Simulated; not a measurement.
System: a free Th atom, configuration [Rn] 6d2 7s2 (high spin). It is put inside a hard spherical wall of varying radius. All numbers are computed, not measured: scalar-relativistic Kohn-Sham, LDA (Slater exchange, VWN5 correlation), spin-polarised, spherical densities, point nucleus (the in-house radial solver). Wanted, and plotted below: the pressure on the wall (left axis) and the energy above the free species (right axis).

The pressure grows from 0.00011 GPa at 15 bohr through 280 GPa at 4 bohr to 370000 GPa at 1.5 bohr, and the energy above the free species from 0.000270 eV through 39.7 eV to 3597 eV. The pressure is −dE/dV with V = 4πR³/3.

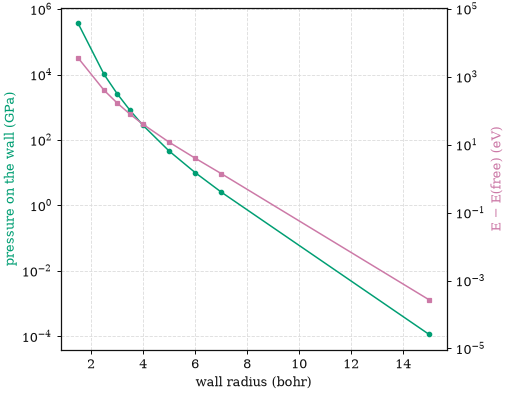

Timing: 10 timed runs behind this took 0.34 to 0.37 s of wall time each (median 0.35 s), on one thread (processor not recorded).
